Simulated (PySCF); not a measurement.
NMR shielding calculation, with input and output: C2H13ClOSi4

- system: C2H13ClOSi4, SMILES [SiH3]O[Si@H]([SiH3])[SiH2]CCCl
- method: GIAO B97-2/6-31G* NMR shielding, non-relativistic, gas phase (PySCF 2.14.0)

The geometry comes from this level: GFN2-xTB. Figures and captions count atoms from 1; the log counts them from 0 in places.

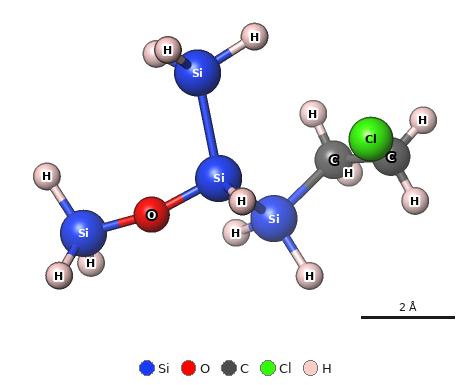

The structure as given in the input (ball-and-stick view, seen at a tilt). Bond lengths as drawn: C–C 1.51 Å, C–Cl 1.79 Å, C–H 1.09 Å, C–Si 1.92 Å, H–Si 1.46 to 1.48 Å, O–Si 1.61 to 1.64 Å and Si–Si 2.32 Å.

Key numbers:

```csv
quantity,value
outcome,converged
total energy,−1777.420700 hartree
HOMO,−7.20 eV
LUMO,−0.55 eV
dipole moment,2.22 D
"isotropic shielding, Si",411.6 to 498.9 ppm
"isotropic shielding, O",330.3 ppm
"isotropic shielding, C",148.3 to 178.9 ppm
"isotropic shielding, Cl",849.5 ppm
"isotropic shielding, H",26.2 to 31.4 ppm
hardware,"1 CPU thread, shared host"
wall time,29 s
peak memory,0.86 GiB
```

The input:
```
{"job": {"xc": "B97-2", "basis": "6-31G*", "kind": "nmr", "pop": false}, "charge": 0, "multiplicity": 1}
Si    -3.155458    -1.772408     0.854308
O     -1.924389    -0.783929     1.176192
Si    -0.672312     0.237405     0.884515
Si    -1.493173     1.961816    -0.433914
Si     1.009333    -1.108663     0.023884
C      2.182487    -0.101037    -1.112669
C      3.167331     0.744110    -0.340264
Cl     2.317731     1.841485     0.788104
H     -2.608093    -2.944195     0.170214
H     -4.095942    -1.052039    -0.004833
H     -3.729915    -2.097128     2.155721
H     -0.376994     0.666768     2.265150
H     -2.457095     2.851886     0.223985
H     -0.405557     2.820785    -0.913645
H     -2.172990     1.469700    -1.642507
H      0.537610    -2.207317    -0.841822
H      1.904630    -1.777895     0.987563
H      2.762589    -0.776331    -1.741666
H      1.607884     0.538403    -1.784291
H      3.772459     1.381262    -0.987000
H      3.820945     0.124266     0.272503
```

The first line tells a small driver script what to run in PySCF; the rest is the geometry in Å.

Run as:
```bash
OMP_NUM_THREADS=1 python <driver script> task.json out
```

The program's output:
```
coarse grid: 19440 points
cycle   1  E = -1777.3903008272  dE =  4.431e-01  |g| = 8.067e-01  |ddm| = 4.018e+00
cycle   2  E = -1777.1086874456  dE =  2.816e-01  |g| = 1.419e+00  |ddm| = 2.185e+00
cycle   3  E = -1777.5187134051  dE = -4.100e-01  |g| = 1.209e-01  |ddm| = 1.640e+00
cycle   4  E = -1777.5217365220  dE = -3.023e-03  |g| = 5.745e-02  |ddm| = 2.098e-01
cycle   5  E = -1777.5226149544  dE = -8.784e-04  |g| = 9.599e-03  |ddm| = 6.276e-02
cycle   6  E = -1777.5226415746  dE = -2.662e-05  |g| = 1.854e-03  |ddm| = 1.517e-02
cycle   7  E = -1777.5226425267  dE = -9.520e-07  |g| = 6.326e-04  |ddm| = 3.134e-03
final grid: 162912 points
cycle   8  E = -1777.4206946506  dE = -2.487e-05  |g| = 4.533e-03  |ddm| = 2.314e-02
cycle   9  E = -1777.4206915772  dE =  3.073e-06  |g| = 6.189e-03  |ddm| = 1.267e-02
cycle  10  E = -1777.4206999355  dE = -8.358e-06  |g| = 9.471e-04  |ddm| = 6.801e-03
cycle  11  E = -1777.4207001465  dE = -2.110e-07  |g| = 9.770e-05  |ddm| = 1.144e-03
cycle  12  E = -1777.4207001487  dE = -2.209e-09  |g| = 4.023e-05  |ddm| = 1.611e-04
cycle  13  E = -1777.4207001491  dE = -4.320e-10  |g| = 1.148e-05  |ddm| = 4.984e-05
```

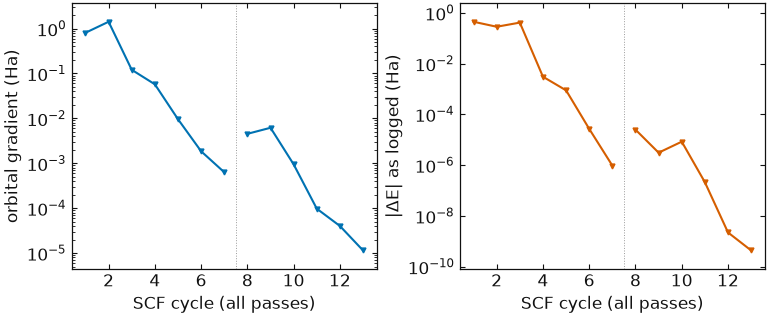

Convergence of the self-consistent field: orbital gradient and size of the energy change against the SCF cycle. The dotted line marks the change from a coarse to the final integration grid. The first 7 cycles use a coarse grid, the final grid takes over at cycle 8, and the field converges after 13 cycles in all.

```
converged SCF energy = -1777.4207001491

GIAO shielding tensors (ppm)
atom      isotropic    diamagn.    paramagn.     s11        s22        s33       span
  0 Si     437.842     881.925    -444.083    404.650    410.064    498.812     94.162
  1 O      330.340     395.203     -64.862    241.707    369.627    379.688    137.981
  2 Si     411.631     878.618    -466.986    351.684    392.405    490.805    139.121
  3 Si     498.941     883.089    -384.148    489.523    497.707    509.595     20.072
  4 Si     466.041     883.333    -417.293    441.655    457.849    498.619     56.964
  5 C      178.889     249.418     -70.529    162.877    177.253    196.539     33.662
  6 C      148.319     245.414     -97.095    119.223    151.062    174.671     55.448
  7 Cl     849.524    1148.338    -298.815    693.672    819.836   1035.063    341.391
  8 H       27.232      30.774      -3.542     23.164     26.416     32.115      8.951
  9 H       27.275      30.012      -2.737     23.333     26.290     32.202      8.869
 10 H       27.329      28.639      -1.310     23.529     25.357     33.101      9.572
 11 H       26.209      29.793      -3.583     22.266     27.122     29.240      6.974
 12 H       28.738      29.925      -1.186     25.812     26.165     34.238      8.426
 13 H       28.994      31.197      -2.204     24.760     29.201     33.020      8.260
 14 H       28.733      31.765      -3.033     25.973     26.815     33.409      7.436
 15 H       28.204      32.694      -4.489     24.613     26.759     33.241      8.627
 16 H       28.419      31.569      -3.150     25.050     26.793     33.415      8.365
 17 H       31.411      30.595       0.815     25.627     29.380     39.225     13.599
 18 H       31.383      32.220      -0.836     28.667     29.562     35.921      7.254
 19 H       28.641      28.686      -0.045     22.326     27.899     35.699     13.374
 20 H       29.066      29.298      -0.232     23.749     27.931     35.518     11.769
```

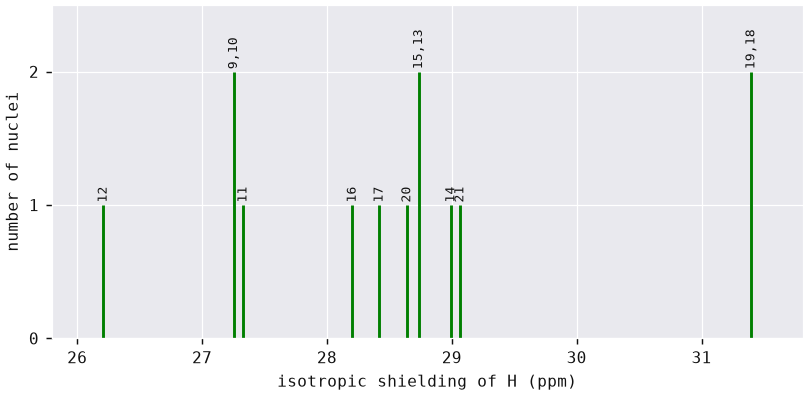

Isotropic shieldings of the hydrogen nuclei in this fixed geometry, labelled by atom number; shielding grows to the right, so chemical shift grows to the left. The least shielded is H12 (26.2 ppm), the most shielded H18 (31.4 ppm).

Hardware used: one thread of Arm Neoverse V2. The machine was shared with other jobs.
